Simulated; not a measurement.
**Wannier-function calculation, with input and output: HfO2**

System: HfO2 (Fm-3m, 3 atoms in the cell).
Method: DFT, PBE, plane waves, PAW, no spin polarisation.

The structure was built on a prototype by a generator. Some settings of this run were made unusual or wrong on purpose. The geometry comes from this level: r2SCAN. Figures and captions count atoms from 1; the log counts them from 0 in places.

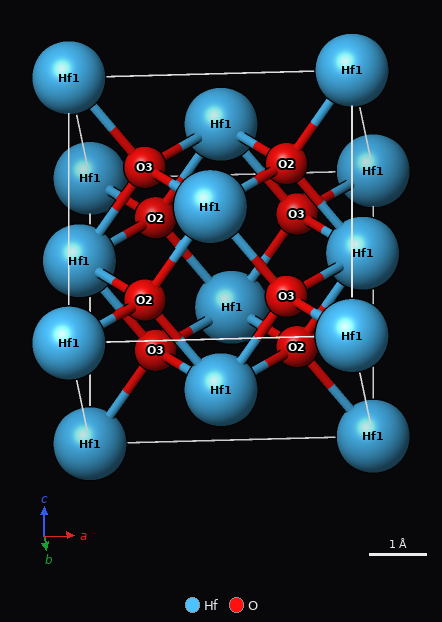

*The structure as given in the input (ball-and-stick view of the cell 4 times as large as that of the calculation, set on its symmetry axes, seen at an oblique angle; atoms are numbered from 1 in the order of the input). An atom can appear more than once, as a periodic image.*

**The input**
```yaml
crystal:
  lattice:
    - [0.0, 2.5291823194, 2.5291823194]
    - [2.5291823194, 0.0, 2.5291823194]
    - [2.5291823194, 2.5291823194, 0.0]
  atoms:
    - { symbol: Hf, position: [0.0, 0.0, 0.0] }
    - { symbol: O, position: [0.25, 0.25, 0.25] }
    - { symbol: O, position: [0.75, 0.75, 0.75] }
kpoints:
  mp_grid: { grid: [6, 6, 6] }
  band_path:
    path:
      - [[0.0, 0.0, 0.0], [0.5, -2.014632157546e-35, 0.5], [0.625, 0.25, 0.625]]
      - [[0.375, 0.375, 0.75], [0.0, 0.0, 0.0], [0.5, 0.5, 0.5], [0.5, 0.25, 0.75], [0.5, -2.014632157546e-35, 0.5]]
    npoints: 10
hamiltonian:
  xc: pbe
scf:
  occupations: { method: fixed }
  n_extra_bands: 6
output:
  forces: false
  stress: false
  eigenvalues: true
  wannier:
    kmesh: [6, 6, 6]
    projections: [{ species: Hf, l: f }]
    minimise: true
    write_hr: true
    conv_tol: 1.0e-08
    max_iter: 1000
```

**File wannier.win**
```
! dft wannier90 interface
! projections by site (counted from 0) and shell: 0 4F
! states of the run's bands (counted from 1): 7-13
! their least projectability: 0.9505
num_bands = 7
num_wann  = 7
num_iter  = 2000
conv_tol = 1e-8
conv_window = 5
guiding_centres = true
write_hr = true

begin unit_cell_cart
Ang
                      0.0             2.5291823194             2.5291823194
             2.5291823194                      0.0             2.5291823194
             2.5291823194             2.5291823194                      0.0
end unit_cell_cart

begin atoms_frac
Hf                       0.0                      0.0                      0.0
O                       0.25                     0.25                     0.25
O                       0.75                     0.75                     0.75
end atoms_frac

mp_grid = 6 6 6
```

Hardware: 4 threads of Arm Neoverse V1, 24 GiB of memory available, shared host.

Launch command:
```bash
dft run input.yaml --threads 4 --pin off --max-ram 3686MiB --backend cpu --events-out ev --progress --plain --runs-dir out
```

**What the program printed**
```
scf.n_extra_bands = 6 over 19 filled bands (N_el = 38.0): the run solves 25 bands
Engine: dft, aarch64-unknown-linux-gnu
Pseudopotentials: kind: paw
Pseudopotential: Hf, paw, valence charge 26, recommended cutoff 420 eV (normal), Hf.paw
Pseudopotential: O, paw, valence charge 6, recommended cutoff 420 eV (normal), O.paw
Functional definition: PBE
  parameter kappa = 0.804
  parameter beta = 0.06672455060314922
  exchange = pbe_x(kappa = kappa, mu = beta*pi^2/3)
  correlation = pbe_c(beta = beta)
Crystal: 3 atoms, lattice volume = 32.357 Å³
Basis set: ecut = 420 eV, 609 PW (Γ)
Bands: 25, of which v1, the nominal top of the filled ones, is band 19 counted from 1 (18 counted from 0)
Symmetry: 48 space group operations
Space group: Fm-3m (ITA 225), of the structure as read, at distance tolerance 3.2e-5 Å
k-points: 16 of 216
Non-local potential: Hf, projectors of the file, l = 0: 3, l = 1: 2, l = 2: 2, l = 3: 3
Non-local potential: O, projectors of the file, l = 0: 2, l = 1: 2, l = 2: 1
PAW form: soft (Blöchl's): semilocal exchange-correlation on the pseudo side does not see the compensation charge
PAW one-centre angular grid: Hf, 590 points (default); XC on 64 Gauss nodes
PAW one-centre angular grid: O, 110 points (default); XC on 64 Gauss nodes
Initial density: superposition of atomic densities (neutral atoms: chi_scale 0, normalization atom), corrected by the library's trained network
Initial wavefunctions: pseudopotential atomic-orbital guess
Functional: x = pbe(κ = 0.804, μ = 0.2195149727645171), c = pbe(β = 0.06672455060314922)
SCF iter   1: F=—  HF=-16861.395434 eV  |F-HF|=—  |Δ(HF+E_count)|=         —  Δρ=2.45e-3  dr2=1.36e-3  ethr=1.77e-3  ⟨swp⟩=4.1  Hψ=1309  notcnv=0  defer=63
preconditioner: auto → none  [insulator: Δε(μ)=3.820 eV  Ē_g=19.538 eV  n_scr=14 (ndim 8)  ℏωp=39.2 eV  f_vac=0.062  ε∞_Penn≈5.0]
SCF iter   2: F=—  HF=-16861.396260 eV  |F-HF|=—  |Δ(HF+E_count)|=   8.26e-4  Δρ=1.77e-3  dr2=6.80e-4  ethr=3.57e-6  ⟨swp⟩=2.0  Hψ=822  notcnv=0  defer=64
SCF iter   3: F=—  HF=-16861.396217 eV  |F-HF|=—  |Δ(HF+E_count)|=   4.33e-5  Δρ=7.13e-4  dr2=6.53e-5  ethr=1.79e-6  ⟨swp⟩=2.1  Hψ=627  notcnv=0  defer=64
SCF iter   4: F=—  HF=-16861.396396 eV  |F-HF|=—  |Δ(HF+E_count)|=   1.79e-4  Δρ=8.10e-5  dr2=1.53e-6  ethr=1.72e-7  ⟨swp⟩=2.0  Hψ=660  notcnv=0  defer=48
SCF iter   5: F=—  HF=-16861.396397 eV  |F-HF|=—  |Δ(HF+E_count)|=   3.55e-7  Δρ=4.53e-5  dr2=4.45e-7  ethr=4.03e-9  ⟨swp⟩=2.0  Hψ=645  notcnv=0  defer=52
SCF iter   6: F=-16861.396397 eV  HF=-16861.396397 eV  |F-HF|=5.97e-10  |Δ(HF+E_count)|=   4.79e-8  Δρ=2.28e-5  dr2=8.68e-8  ethr=2.63e-10  ⟨swp⟩=6.2  Hψ=1551  notcnv=0
SCF 1 converged in 6 iterations: F = -16861.396397 eV  dr2 = 8.68e-8
  greatest PAW one-centre occupation: 0.999 electrons in one spin orbital (limit 2), on the Hf atom at site 0 (counted from 0), in its partial waves of l = 3
```

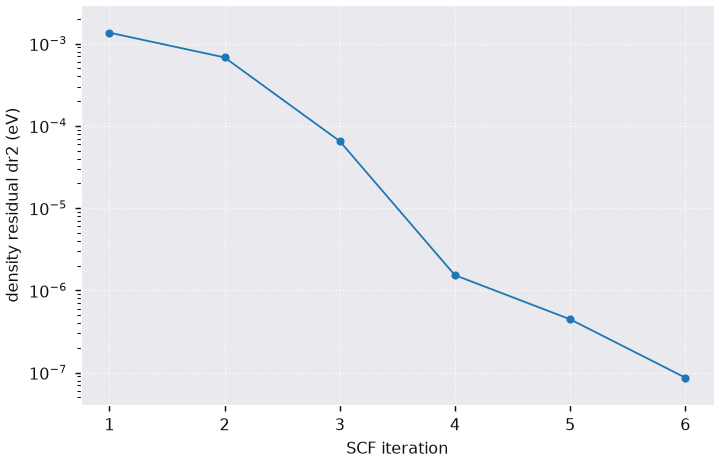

*Convergence of the self-consistent field: density residual dr2 against the SCF iteration.*

The residual falls at every step.

```
NSCF: frozen V_eff on 62 k-points
NSCF: frozen V_eff on 19 k-points
the Wannier pass solved 19 of the 216 points of its mesh, and has the states at the others by symmetry: states obtained by the crystal's operations at points that were solved too leave a residual of 2.83e-13 eV (read by the count's bands and the next), within 4.17e-6 eV
SCF converged after 6 iterations
Free energy (F): -16861.396397 eV
Harris-Foulkes:  -16861.396397 eV  (|F-HF|=5.97e-10)
Internal energy: -16861.396397 eV  (E = F + TS)
E sigma→0 (E₀):  -16861.396397 eV
Fermi energy:    16.199962 eV
--- Per-component energies (eV) ---
  E_band       = 59.434060
  E_kinetic    = 772.957077
  E_local      = -5715.819971  (includes V_loc(G=0)·N_el)
  E_nonlocal   = -1147.137098
  E_hartree    = 2624.964411
  E_xc         = -448.171554
  E_vxc        = -455.391600  (∫ρ·V_xc dr)
  E_paw        = -7242.915946  (= ΣΔE_a)
  E_vpaw       = 1354.871954  (= ΣTr[D̂ρ^β])
  E_aug_tail   = 0.005006  (compensation charges beyond the density's cutoff)
  E_ewald      = -5705.278322
  E_smearing   = -0.000000  (= −TS)
  E_closure    = 0.000000  (closes the sum)
  Σ components = -16861.396397   (vs F -16861.396397, Δ=0.00e0)
--- Band table (eV; the first three rows and the last of 16) ---
  k-point 0: bands = ["-44.8007", "-13.3425", "-13.3425", "-13.3425", "-2.6202", "0.2653", "5.3130", "5.3130", "5.3130", "5.3814", "5.3814", "5.3814", "5.5924", "10.7616", "10.7616", "10.7616", "15.5796", "15.5796", "15.5796", "20.0978", "20.0978", "22.0370", "26.7187", "26.7187", "26.7187"]
  k-point 1: bands = ["-44.7970", "-13.4639", "-13.3557", "-13.3557", "-2.2624", "0.0256", "5.3186", "5.3186", "5.3203", "5.3715", "5.3715", "5.3817", "5.5158", "11.0281", "11.0281", "11.5010", "14.8271", "15.1135", "15.1135", "20.5545", "20.5545", "22.9760", "25.6669", "26.2842", "26.2842"]
  k-point 2: bands = ["-44.7897", "-13.6925", "-13.3820", "-13.3820", "-1.6029", "-0.3069", "5.3248", "5.3248", "5.3408", "5.3597", "5.3597", "5.3822", "5.4206", "11.5615", "11.5615", "12.8635", "13.6317", "14.5083", "14.5083", "20.9209", "20.9209", "23.1035", "25.7555", "25.7555", "25.8075"]
  k-point 15: bands = ["-44.7811", "-13.7416", "-13.5641", "-13.4741", "-0.7647", "-0.5540", "5.3372", "5.3410", "5.3437", "5.3477", "5.3506", "5.3615", "5.3848", "10.2587", "11.7612", "13.1371", "14.0802", "14.7059", "16.0459", "20.6823", "21.5891", "23.0780", "23.7483", "24.5426", "29.3085"]
Wannier search: line search 1 of at most 1000: gauge-dependent spread (as the search counts it) 0.0010412 Å², largest recent change 1.7e-5 Å² and fall left 1.2e-9 Å² against conv_tol 1.0e-8 Å², 0 stops escaped
```

**File wannier.spreads.toml**
```
omega_i_ang2 = 1.3443599679391163
omega_d_ang2 = 0.0000000000000000026812975102719137
omega_od_ang2 = 0.0007518305472232913
omega_total_ang2 = 1.3451117984863397
least_projectability = 0.9505450544949667
b_vectors_match_mmn = true
n_iter = 48
converged = true
rejected_fitted_steps = 0

[[wannier]]
r = [-0.000000000002241127049867429, -0.0000000000006884714602464146, 0.00000000000011179589697683546]
spread = 0.17820171066083687

[[wannier]]
r = [0.0000000000017631400292312351, 0.00000000000275864727263478, 0.0000000000008729688311285276]
spread = 0.17820183667160053

[[wannier]]
r = [0.0000000000014966694898714903, -0.00000000000039383683902572293, -0.00000000000029597403240428264]
spread = 0.17820560783994166

[[wannier]]
r = [0.000000000000823017738885926, 0.0000000000001849791680240261, -0.0000000000017028815239413487]
spread = 0.20197680404008225

[[wannier]]
r = [0.0000000000020471246831792513, 0.0000000000015146515988029757, 0.0000000000003839908247646418]
spread = 0.20198455218287872

[[wannier]]
r = [0.0000000000009130291108495837, 0.0000000000006565080554980596, 0.0000000000005182650453143601]
spread = 0.20198503163976506

[[wannier]]
r = [-0.00000000000019855490166605994, -0.0000000000019880339388660922, -0.000000000000808680012005893]
spread = 0.20455625545125328

[[curvature_check]]
after_line_search = 14
omega_tilde_before_ang2 = 0.0010350689097840765
krylov_steps = 54
lowest_ritz_value_ang2 = -0.00025249007331076394
residual_ang2 = 1.2616864006861172e-19
settled = true
first_negative_step = 2
curvature_along_ang2 = -0.000178544856211031
angle_rad = 1.5707963267948966
omega_tilde_after_ang2 = 0.0009147662606274653
outcome = "escaped"

[[curvature_check]]
after_line_search = 48
omega_tilde_before_ang2 = 0.000751830547223294
krylov_steps = 39
lowest_ritz_value_ang2 = 3.914269314657027e-6
residual_ang2 = 4.1952151477932785e-14
settled = true
outcome = "no-negative-curvature"
```

**What the run reported**

- outcome: converged
- space group (tolerance 0.01 Å): Fm-3m (225)
- electrons treated: 38
- free energy: −16861.3964 eV
- total spread of the Wannier functions: 1.345 Å²
- Fermi energy: 16.200 eV
- gap on the k-point mesh: 3.80 eV
- wall time: 1.5 s (CPU time 4.6 s)
- peak memory: 0.3 GiB

**Diagnosis**

Some settings of this run were drawn to be unusual or wrong. It converged; results that depend on the unusual settings are not reference values.
